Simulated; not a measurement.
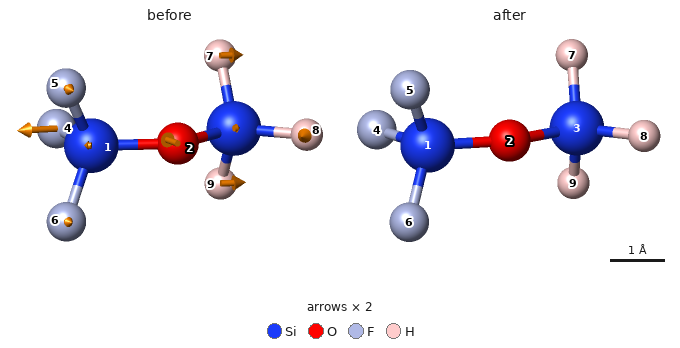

The structure of Si$_{2}$H$_{3}$OF$_{3}$ before (left) and after (right) a relaxation, at one scale. The orange arrows give the displacements, 2 times their true length.

Style: ball-and-stick. Shown at a tilt.

Level of theory: RKS PBE0-D4/def2-TZVP.

Input file:
```yaml
crystal:
  periodic: [false, false, false]
  atoms:
    - {symbol: Si, position_ang: [-0.801545, 0.512439, 1.183518]}
    - {symbol: O, position_ang: [-0.342276, 0.107229, -0.313394]}
    - {symbol: Si, position_ang: [-1.072732, 0.207454, -1.825961]}
    - {symbol: F, position_ang: [-2.240001, 1.138994, 1.121939]}
    - {symbol: F, position_ang: [0.184608, 1.565103, 1.780706]}
    - {symbol: F, position_ang: [-0.840132, -0.753693, 2.096018]}
    - {symbol: H, position_ang: [-1.367958, 1.628668, -2.111675]}
    - {symbol: H, position_ang: [-0.084869, -0.345088, -2.774566]}
    - {symbol: H, position_ang: [-2.314759, -0.595978, -1.801758]}
basis:
  gaussian: {orbitals: def2-TZVP}
hamiltonian: {xc: pbe0, dispersion: d4}
relax: {f_tol: 0.005, max_steps: 200}
```

Command:
```bash
dft run in.yaml --threads 4 --pin off --events-out ev --progress --plain --max-ram 46080MiB --backend cuda --devices 0, --max-vram 37GiB
```

> What changed between the two?

F4 moves most after the best rigid fit: 0.40 Å. Largest moves by element: F 0.40 Å, O 0.32 Å, H 0.25 Å, Si 0.07 Å. Among the contacts that change: O2–Si3 1.683 → 1.646 Å, Si1–O2 1.617 → 1.585 Å, Si1–F5 1.561 → 1.569 Å. Bond angles that change, for instance: Si1–O2–Si3 133.9° → 155.2°, O2–Si1–F4 108.9° → 111.5°, O2–Si3–H8 105.4° → 107.5°. Over 9 accepted moves (10 points after the start) the energy falls by 1.40 kcal/mol. Largest force component: 1.3 eV/Å at the start, 0.0014 eV/Å at the end. The line search rejected the trial step at point 9 of the run, counted from 0. The forces were under the threshold at step 8 (counted from 0), but the run went on from there. The run took about 16 s of wall time on a shared GPU.

Hardware used: one NVIDIA H100 GPU, with 4 threads of AMD EPYC 7R13. The host and GPU were shared with other jobs. The program was a development build.
